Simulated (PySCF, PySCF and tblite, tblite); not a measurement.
# C₅H₁₀N₂O: conformers and averaged spectra, part 2 of 3

PySCF and tblite. Atoms count from 0.

### 4 GFN2-xTB relaxation, conformer 5

The job: settings as JSON, then the geometry in Å.

```
{"job": {"xc": "GFN2-xTB", "basis": "xTB", "kind": "relax"}, "charge": 0, "multiplicity": 1}
C     -2.360700     0.075800    -0.421300
C     -0.933400     0.044600    -0.920900
C      0.092100    -0.177200     0.222600
C      0.180200     1.081800     1.083200
N      1.187200     1.888300     1.091600
N      1.394900    -0.473400    -0.337400
C      2.265100    -1.328700     0.289900
O      2.044000    -1.928000     1.336700
H     -2.539500     0.927000     0.244700
H     -2.629100    -0.840100     0.123200
H     -3.055900     0.171100    -1.272000
H     -0.840200    -0.777500    -1.639300
H     -0.712800     0.971600    -1.439700
H     -0.232000    -1.002400     0.859600
H     -0.683600     1.307900     1.744400
H      1.907100     1.522000     0.467700
H      1.693200    -0.019100    -1.189800
H      3.214600    -1.437600    -0.254900
```

The program printed:

```text
step      E/eV     max force
  0    -698.70461    2.771
  1    -698.77084    2.569
  2    -698.82893    0.382
  3    -698.83756    0.301
  4    -698.84726    0.268
  5    -698.85191    0.334
  6    -698.85670    0.197
  7    -698.86232    0.179
  8    -698.86676    0.209
  9    -698.86916    0.132
 10    -698.87058    0.093
 11    -698.87170    0.093
 12    -698.87265    0.104
 13    -698.87337    0.072
 14    -698.87401    0.067
 15    -698.87468    0.080
 16    -698.87534    0.075
 17    -698.87589    0.059
 18    -698.87639    0.055
 19    -698.87698    0.080
 20    -698.87774    0.091
 21    -698.87856    0.067
 22    -698.87921    0.053
 23    -698.87970    0.047
 24    -698.88014    0.066
 25    -698.88056    0.064
 26    -698.88094    0.044
 27    -698.88132    0.046
 28    -698.88183    0.077
 29    -698.88253    0.111
 30    -698.88328    0.096
 31    -698.88385    0.056
 32    -698.88425    0.047
 33    -698.88466    0.073
 34    -698.88517    0.093
 35    -698.88569    0.073
 36    -698.88612    0.044
 37    -698.88648    0.050
 38    -698.88688    0.065
 39    -698.88739    0.075
 40    -698.88805    0.067
 41    -698.88895    0.093
 42    -698.89026    0.120
 43    -698.89204    0.134
 44    -698.89404    0.131
 45    -698.89591    0.099
 46    -698.89730    0.093
 47    -698.89682    0.191
 48    -698.89947    0.094
 49    -698.90038    0.061
 50    -698.90204    0.069
 51    -698.90257    0.078
 52    -698.90342    0.076
 53    -698.90417    0.048
 54    -698.90467    0.046
 55    -698.90504    0.050
 56    -698.90545    0.052
 57    -698.90591    0.052
 58    -698.90630    0.050
 59    -698.90660    0.035
 60    -698.90660    0.035
 61    -698.90671    0.026
 62    -698.90697    0.037
 63    -698.90703    0.035
 64    -698.90710    0.023
 65    -698.90720    0.025
 66    -698.90728    0.029
 67    -698.90738    0.037
 68    -698.90745    0.028
 69    -698.90752    0.022
 70    -698.90766    0.037
 71    -698.90780    0.039
 72    -698.90797    0.032
 73    -698.90813    0.039
 74    -698.90828    0.032
 75    -698.90839    0.030
 76    -698.90848    0.022
 77    -698.90853    0.016
 78    -698.90858    0.017
 79    -698.90862    0.020
 80    -698.90866    0.016
 81    -698.90869    0.013
 82    -698.90872    0.016
 83    -698.90876    0.023
 84    -698.90880    0.024
 85    -698.90885    0.018
 86    -698.90889    0.013
 87    -698.90894    0.018
 88    -698.90902    0.026
 89    -698.90910    0.028
 90    -698.90917    0.020
 91    -698.90922    0.019
 92    -698.90928    0.020
 93    -698.90934    0.025
 94    -698.90941    0.021
 95    -698.90949    0.019
 96    -698.90958    0.022
 97    -698.90967    0.024
 98    -698.90978    0.025
 99    -698.90989    0.029
100    -698.91001    0.026
101    -698.91013    0.032
102    -698.91026    0.032
103    -698.91039    0.025
104    -698.91048    0.022
105    -698.91057    0.025
106    -698.91065    0.030
107    -698.91074    0.025
108    -698.91081    0.018
109    -698.91086    0.016
110    -698.91092    0.019
111    -698.91098    0.020
112    -698.91105    0.020
113    -698.91111    0.015
114    -698.91116    0.014
115    -698.91120    0.016
116    -698.91125    0.017
117    -698.91130    0.016
118    -698.91134    0.016
119    -698.91136    0.012
120    -698.91138    0.010
121    -698.91140    0.008
122    -698.91141    0.007
123    -698.91142    0.005
124    -698.91142    0.004
125    -698.91143    0.004
```

Relaxing gained 0.207 eV and moved the atoms by 0.35 Å on average (rms).

GFN2-xTB relaxation, conformer 6:

The job: settings as JSON, then the geometry in Å.

```
{"job": {"xc": "GFN2-xTB", "basis": "xTB", "kind": "relax"}, "charge": 0, "multiplicity": 1}
C      1.827600    -0.286100    -0.812900
C      0.625600     0.661400    -0.996100
C     -0.534600     0.426700    -0.023800
C     -0.387600     1.000500     1.373300
N      0.705300     1.425200     1.930300
N     -0.890800    -0.976300     0.122400
C     -2.183600    -1.409300     0.131700
O     -3.165000    -0.701900    -0.001600
H      2.647300     0.032300    -1.458600
H      1.553600    -1.307800    -1.095200
H      2.184900    -0.303900     0.214700
H      0.973400     1.691000    -0.904100
H      0.261200     0.534000    -2.004400
H     -1.408100     0.957400    -0.444300
H     -1.307800     1.019600     1.998800
H      1.500000     1.386200     1.296100
H     -0.157400    -1.635800     0.364100
H     -2.252700    -2.506800     0.297800
```

The program printed:

```text
step      E/eV     max force
  0    -698.64480    3.004
  1    -698.69540    3.170
  2    -698.76363    0.370
  3    -698.77122    0.253
  4    -698.78197    0.223
  5    -698.78563    0.190
  6    -698.79051    0.195
  7    -698.79297    0.169
  8    -698.79517    0.180
  9    -698.79649    0.084
 10    -698.79738    0.068
 11    -698.79823    0.079
 12    -698.79937    0.111
 13    -698.80076    0.104
 14    -698.80225    0.097
 15    -698.80373    0.089
 16    -698.80515    0.111
 17    -698.80659    0.107
 18    -698.80828    0.090
 19    -698.81049    0.114
 20    -698.81325    0.134
 21    -698.81610    0.145
 22    -698.81861    0.148
 23    -698.82095    0.151
 24    -698.82346    0.114
 25    -698.82649    0.149
 26    -698.82991    0.151
 27    -698.83340    0.148
 28    -698.83700    0.158
 29    -698.84090    0.173
 30    -698.83331    0.563
 31    -698.84602    0.128
 32    -698.84788    0.103
 33    -698.85073    0.174
 34    -698.85197    0.077
 35    -698.85321    0.077
 36    -698.85624    0.099
 37    -698.85792    0.109
 38    -698.85910    0.096
 39    -698.86107    0.093
 40    -698.86284    0.089
 41    -698.86458    0.087
 42    -698.86574    0.161
 43    -698.86691    0.105
 44    -698.86792    0.082
 45    -698.86905    0.071
 46    -698.86955    0.075
 47    -698.87070    0.071
 48    -698.87160    0.105
 49    -698.87266    0.079
 50    -698.87365    0.126
 51    -698.87471    0.081
 52    -698.87600    0.096
 53    -698.87731    0.070
 54    -698.87823    0.088
 55    -698.87905    0.056
 56    -698.87988    0.070
 57    -698.88064    0.068
 58    -698.88127    0.085
 59    -698.88177    0.069
 60    -698.88227    0.081
 61    -698.88275    0.048
 62    -698.88323    0.050
 63    -698.88355    0.050
 64    -698.88417    0.056
 65    -698.88490    0.068
 66    -698.88585    0.070
 67    -698.88686    0.076
 68    -698.88793    0.080
 69    -698.88895    0.075
 70    -698.88979    0.057
 71    -698.89020    0.085
 72    -698.89077    0.052
 73    -698.89118    0.049
 74    -698.89178    0.047
 75    -698.89204    0.066
 76    -698.89225    0.027
 77    -698.89225    0.027
 78    -698.89232    0.023
 79    -698.89245    0.026
 80    -698.89251    0.029
 81    -698.89256    0.020
 82    -698.89264    0.028
 83    -698.89273    0.032
 84    -698.89283    0.036
 85    -698.89289    0.022
 86    -698.89293    0.016
 87    -698.89298    0.019
 88    -698.89302    0.018
 89    -698.89306    0.013
 90    -698.89309    0.012
 91    -698.89312    0.011
 92    -698.89314    0.011
 93    -698.89315    0.007
 94    -698.89315    0.005
 95    -698.89316    0.005
 96    -698.89316    0.005
 97    -698.89317    0.004
```

The energy fell by 0.248 eV, and the atoms moved 0.53 Å (root mean square).

### 5 Shieldings, conformer 1: PBE0/pcSseg-1

The job: settings as JSON, then the geometry in Å.

```
{"job": {"xc": "PBE0", "basis": "pcSseg-1", "kind": "nmr", "pop": true}, "charge": 0, "multiplicity": 1}
C      0.140687    -1.644018     1.402042
C     -0.525522    -1.278564     0.081307
C     -0.479825     0.232427    -0.184312
C     -1.282470     0.593990    -1.415086
N     -0.962725     1.360829    -2.349518
N      0.884360     0.706418    -0.296607
C      1.397170     1.635192     0.532685
O      0.795565     2.179730     1.422092
H     -0.358688    -1.146006     2.229543
H      1.185496    -1.341746     1.406170
H      0.093399    -2.717996     1.563912
H     -0.030076    -1.799622    -0.742618
H     -1.569065    -1.596640     0.097967
H     -0.912344     0.767681     0.672222
H     -2.257162     0.119558    -1.481448
H     -0.048428     1.804378    -2.250215
H      1.464725     0.275099    -0.999283
H      2.456142     1.855607     0.299492
```

The program printed:

```text
coarse grid: 14840 points
cycle   1  E = -380.5636217879  dE =  1.189e+00  |g| = 8.969e-01  |ddm| = 3.703e+00
cycle   2  E = -379.9743727145  dE =  5.892e-01  |g| = 1.921e+00  |ddm| = 2.544e+00
cycle   3  E = -380.7229051306  dE = -7.485e-01  |g| = 2.103e-01  |ddm| = 1.939e+00
cycle   4  E = -380.7305143886  dE = -7.609e-03  |g| = 1.088e-01  |ddm| = 2.314e-01
cycle   5  E = -380.7326768237  dE = -2.162e-03  |g| = 3.461e-02  |ddm| = 8.305e-02
cycle   6  E = -380.7329330661  dE = -2.562e-04  |g| = 9.583e-03  |ddm| = 3.355e-02
cycle   7  E = -380.7329509678  dE = -1.790e-05  |g| = 3.429e-03  |ddm| = 9.318e-03
cycle   8  E = -380.7329533417  dE = -2.374e-06  |g| = 7.256e-04  |ddm| = 2.839e-03
final grid: 142952 points
cycle   9  E = -380.7880734021  dE = -3.706e-05  |g| = 1.256e-02  |ddm| = 3.058e-02
cycle  10  E = -380.7880043151  dE =  6.909e-05  |g| = 2.279e-02  |ddm| = 2.438e-02
cycle  11  E = -380.7881045044  dE = -1.002e-04  |g| = 3.030e-03  |ddm| = 1.705e-02
cycle  12  E = -380.7881064492  dE = -1.945e-06  |g| = 2.388e-04  |ddm| = 2.432e-03
cycle  13  E = -380.7881064580  dE = -8.855e-09  |g| = 1.573e-04  |ddm| = 3.067e-04
cycle  14  E = -380.7881064629  dE = -4.939e-09  |g| = 5.439e-05  |ddm| = 1.461e-04
cycle  15  E = -380.7881064635  dE = -5.924e-10  |g| = 1.853e-05  |ddm| = 5.780e-05
converged SCF energy = -380.7881064635

GIAO shielding tensors (ppm)
atom      isotropic    diamagn.    paramagn.     s11        s22        s33       span
  0 C      173.488     247.135     -73.647    161.634    171.305    187.525     25.891
  1 C      156.683     249.556     -92.874    147.438    153.281    169.330     21.892
  2 C      130.976     250.470    -119.494    104.252    129.568    159.109     54.857
  3 C       11.185     251.370    -240.185   -105.529     24.862    114.222    219.751
  4 N      -80.911     323.614    -404.525   -421.811    -92.544    271.622    693.434
  5 N      128.399     331.234    -202.835     36.464    139.750    208.983    172.519
  6 C       25.312     245.413    -220.101    -70.721     51.458     95.199    165.921
  7 O      -80.832     402.243    -483.074   -386.190   -200.351    344.046    730.235
  8 H       30.683      30.420       0.262     26.623     28.519     36.907     10.284
  9 H       30.472      31.467      -0.996     25.548     30.674     35.193      9.645
 10 H       30.533      28.545       1.988     25.842     27.545     38.212     12.371
 11 H       30.766      32.827      -2.061     26.850     29.591     35.856      9.006
 12 H       29.807      32.079      -2.272     25.215     28.350     35.856     10.641
 13 H       26.902      33.771      -6.869     23.773     26.889     30.044      6.271
 14 H       23.852      29.535      -5.683     21.386     21.869     28.300      6.913
 15 H       20.335      35.921     -15.586      9.441     23.146     28.419     18.977
 16 H       27.872      37.087      -9.216     24.873     27.161     31.581      6.708
 17 H       23.186      27.027      -3.841     19.704     22.518     27.337      7.632
```

Run time: 34 s. Hardware: 1 thread of Arm Neoverse V1, shared host.

Key values: HOMO -7.49 eV, LUMO -0.15 eV; dipole 3.70 D.

Orbitals, density, ELF and potential are computed afterwards from the orbital file.

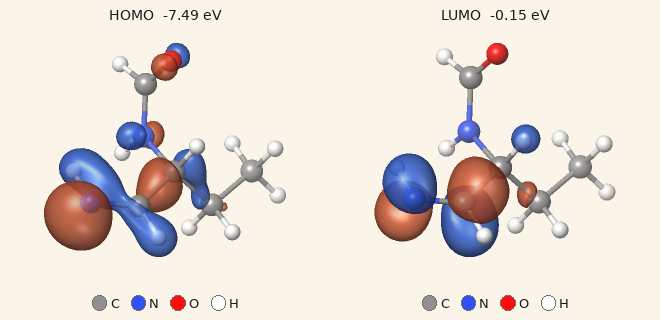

PBE0/pcSseg-1 orbitals near the gap, drawn at the value that encloses 70 % of each; the two colours are the two signs.

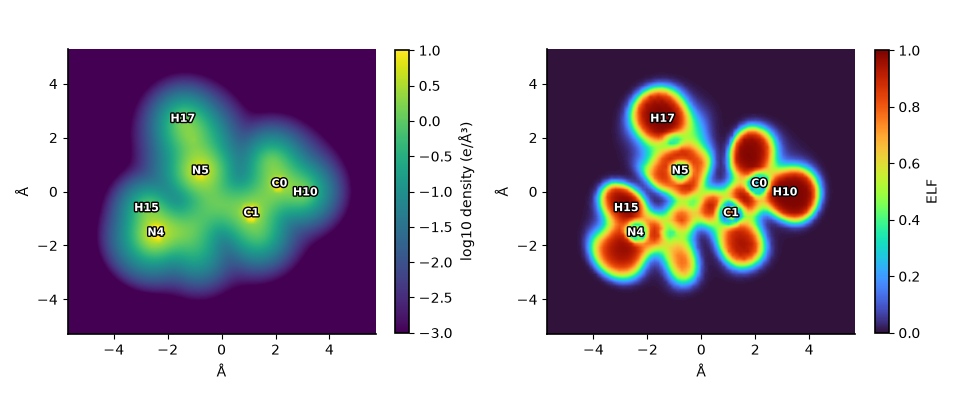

Density (left) and ELF (right) in a plane through or near 7 of the atoms.

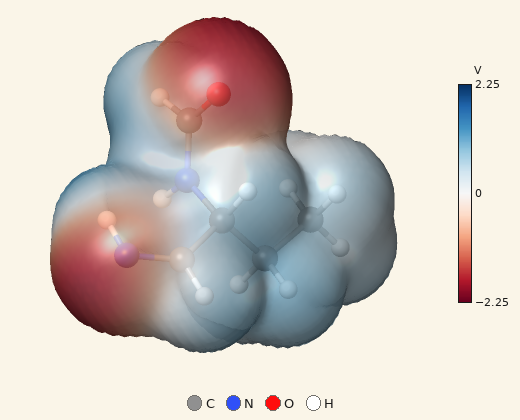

The potential that a unit positive charge feels on the 0.002 e/bohr³ surface, from -1.87 V near N4 to 2.25 V near H16.

### 6 Shieldings, conformer 2: PBE0/pcSseg-1

The job: settings as JSON, then the geometry in Å.

```
{"job": {"xc": "PBE0", "basis": "pcSseg-1", "kind": "nmr", "pop": false}, "charge": 0, "multiplicity": 1}
C      2.056294     0.167112     0.069147
C      0.968001     0.273121    -0.994855
C     -0.446782     0.294751    -0.394910
C     -0.635978     1.481905     0.521630
N     -1.191970     1.518437     1.641332
N     -0.768463    -0.946670     0.278712
C     -1.721530    -1.783892    -0.171989
O     -2.412220    -1.592613    -1.139685
H      3.036992     0.251060    -0.392360
H      2.013233    -0.790116     0.584537
H      1.953316     0.962304     0.804975
H      1.108083     1.190783    -1.568567
H      1.043171    -0.568796    -1.685787
H     -1.177775     0.383890    -1.210924
H     -0.239068     2.418310     0.140174
H     -1.571214     0.627336     1.964184
H     -0.211262    -1.194575     1.080715
H     -1.811589    -2.686030     0.462016
```

The program printed:

```text
coarse grid: 14840 points
cycle   1  E = -380.5645776052  dE =  1.188e+00  |g| = 8.934e-01  |ddm| = 3.691e+00
cycle   2  E = -379.9880363303  dE =  5.765e-01  |g| = 1.904e+00  |ddm| = 2.477e+00
cycle   3  E = -380.7219833832  dE = -7.339e-01  |g| = 2.129e-01  |ddm| = 1.888e+00
cycle   4  E = -380.7299245721  dE = -7.941e-03  |g| = 1.065e-01  |ddm| = 2.322e-01
cycle   5  E = -380.7320077822  dE = -2.083e-03  |g| = 3.389e-02  |ddm| = 8.256e-02
cycle   6  E = -380.7322516063  dE = -2.438e-04  |g| = 9.790e-03  |ddm| = 3.261e-02
cycle   7  E = -380.7322703344  dE = -1.873e-05  |g| = 3.341e-03  |ddm| = 9.178e-03
cycle   8  E = -380.7322725884  dE = -2.254e-06  |g| = 7.415e-04  |ddm| = 2.741e-03
final grid: 142952 points
cycle   9  E = -380.7872935822  dE = -4.532e-05  |g| = 1.271e-02  |ddm| = 3.581e-02
cycle  10  E = -380.7872255862  dE =  6.800e-05  |g| = 2.272e-02  |ddm| = 2.494e-02
cycle  11  E = -380.7873255350  dE = -9.995e-05  |g| = 3.203e-03  |ddm| = 1.715e-02
cycle  12  E = -380.7873276772  dE = -2.142e-06  |g| = 2.784e-04  |ddm| = 2.564e-03
cycle  13  E = -380.7873276904  dE = -1.316e-08  |g| = 1.594e-04  |ddm| = 3.789e-04
cycle  14  E = -380.7873276952  dE = -4.878e-09  |g| = 6.330e-05  |ddm| = 1.578e-04
cycle  15  E = -380.7873276961  dE = -8.308e-10  |g| = 1.763e-05  |ddm| = 6.518e-05
converged SCF energy = -380.7873276961

GIAO shielding tensors (ppm)
atom      isotropic    diamagn.    paramagn.     s11        s22        s33       span
  0 C      177.484     249.471     -71.987    169.324    175.565    187.563     18.238
  1 C      158.128     248.340     -90.212    145.679    156.833    171.872     26.193
  2 C      133.872     250.537    -116.665    108.742    134.090    158.785     50.042
  3 C       10.439     252.813    -242.374   -106.068     20.523    116.861    222.929
  4 N      -88.722     324.127    -412.849   -445.917    -91.064    270.814    716.731
  5 N      133.468     330.819    -197.351     23.748    158.748    217.906    194.158
  6 C       26.254     244.567    -218.313    -70.400     54.554     94.608    165.007
  7 O      -78.940     401.509    -480.449   -382.696   -201.508    347.384    730.080
  8 H       30.572      28.783       1.789     25.806     27.626     38.284     12.477
  9 H       31.066      32.069      -1.003     25.981     30.521     36.696     10.715
 10 H       30.945      31.128      -0.183     26.321     30.063     36.450     10.129
 11 H       29.809      31.903      -2.095     25.018     28.370     36.038     11.020
 12 H       30.039      32.003      -1.965     25.696     29.095     35.324      9.628
 13 H       26.520      33.147      -6.627     22.236     26.382     30.941      8.705
 14 H       23.845      30.508      -6.663     21.029     22.308     28.198      7.169
 15 H       20.138      35.718     -15.580      8.653     23.501     28.259     19.606
 16 H       27.137      37.241     -10.105     23.017     28.387     30.007      6.990
 17 H       23.309      26.554      -3.245     19.466     22.949     27.512      8.046
```

Run time: 23 s. Hardware: 1 thread of Arm Neoverse V1, shared host.

Key values: HOMO -7.53 eV, LUMO -0.19 eV; dipole 3.60 D.

### 7 Shieldings, conformer 3: PBE0/pcSseg-1

The job: settings as JSON, then the geometry in Å.

```
{"job": {"xc": "PBE0", "basis": "pcSseg-1", "kind": "nmr", "pop": false}, "charge": 0, "multiplicity": 1}
C     -2.011343    -0.733040    -0.703189
C     -0.499823    -0.755016    -0.894377
C      0.218751     0.085809     0.170986
C     -0.158872     1.544312     0.034035
N     -0.778234     2.264989     0.845486
N      1.659054    -0.052647     0.048763
C      2.433462    -0.472475     1.066848
O      2.036723    -0.796595     2.156661
H     -2.392420     0.283766    -0.768798
H     -2.277699    -1.138625     0.269975
H     -2.496565    -1.332959    -1.468862
H     -0.133935    -1.781870    -0.828640
H     -0.247901    -0.368173    -1.885440
H     -0.036816    -0.278472     1.172842
H      0.153412     2.014678    -0.896495
H     -1.055922     1.803775     1.711792
H      2.076537     0.214241    -0.828554
H      3.502834    -0.495383     0.785310
```

The program printed:

```text
coarse grid: 14840 points
cycle   1  E = -380.5606301049  dE =  1.184e+00  |g| = 8.968e-01  |ddm| = 3.691e+00
cycle   2  E = -379.9398129638  dE =  6.208e-01  |g| = 1.956e+00  |ddm| = 2.608e+00
cycle   3  E = -380.7201014902  dE = -7.803e-01  |g| = 2.046e-01  |ddm| = 2.003e+00
cycle   4  E = -380.7277247960  dE = -7.623e-03  |g| = 9.962e-02  |ddm| = 2.241e-01
cycle   5  E = -380.7296156592  dE = -1.891e-03  |g| = 2.688e-02  |ddm| = 7.173e-02
cycle   6  E = -380.7297606529  dE = -1.450e-04  |g| = 9.420e-03  |ddm| = 2.436e-02
cycle   7  E = -380.7297777372  dE = -1.708e-05  |g| = 3.329e-03  |ddm| = 8.505e-03
cycle   8  E = -380.7297799728  dE = -2.236e-06  |g| = 7.552e-04  |ddm| = 2.784e-03
final grid: 142952 points
cycle   9  E = -380.7845701884  dE = -3.225e-05  |g| = 1.294e-02  |ddm| = 3.048e-02
cycle  10  E = -380.7845004541  dE =  6.973e-05  |g| = 2.312e-02  |ddm| = 2.534e-02
cycle  11  E = -380.7846029936  dE = -1.025e-04  |g| = 3.251e-03  |ddm| = 1.730e-02
cycle  12  E = -380.7846051983  dE = -2.205e-06  |g| = 3.320e-04  |ddm| = 2.679e-03
cycle  13  E = -380.7846052111  dE = -1.282e-08  |g| = 2.343e-04  |ddm| = 4.088e-04
cycle  14  E = -380.7846052226  dE = -1.148e-08  |g| = 5.862e-05  |ddm| = 2.170e-04
cycle  15  E = -380.7846052234  dE = -7.601e-10  |g| = 1.409e-05  |ddm| = 6.124e-05
converged SCF energy = -380.7846052234

GIAO shielding tensors (ppm)
atom      isotropic    diamagn.    paramagn.     s11        s22        s33       span
  0 C      174.069     247.826     -73.756    164.135    171.557    186.517     22.382
  1 C      156.314     248.899     -92.585    138.717    158.070    172.156     33.439
  2 C      128.038     250.226    -122.188    112.704    123.542    147.867     35.163
  3 C       11.382     253.972    -242.589   -102.529     26.954    109.721    212.250
  4 N      -97.439     323.100    -420.539   -423.485    -93.107    224.276    647.762
  5 N      119.560     330.582    -211.022     11.849    142.935    203.897    192.048
  6 C       27.789     243.213    -215.424    -68.810     57.294     94.882    163.692
  7 O      -78.008     403.048    -481.056   -385.326   -192.531    343.833    729.158
  8 H       30.740      30.526       0.214     26.281     30.119     35.819      9.539
  9 H       30.875      30.834       0.041     26.476     28.948     37.202     10.726
 10 H       30.557      28.402       2.156     25.791     27.665     38.215     12.424
 11 H       30.118      32.418      -2.301     25.753     29.562     35.037      9.285
 12 H       30.358      32.809      -2.451     25.879     30.175     35.019      9.140
 13 H       27.343      35.434      -8.092     23.485     27.541     31.002      7.517
 14 H       24.253      31.260      -7.007     21.445     23.188     28.127      6.683
 15 H       20.873      35.188     -14.315     10.478     25.205     26.936     16.458
 16 H       27.115      35.287      -8.173     23.272     27.869     30.203      6.931
 17 H       23.525      25.153      -1.628     19.471     23.330     27.774      8.303
```

Run time: 23 s. Hardware: 1 thread of Arm Neoverse V1, shared host.

Key values: HOMO -7.23 eV, LUMO -0.33 eV; dipole 3.79 D.

(Continued in part 3 of 3.)
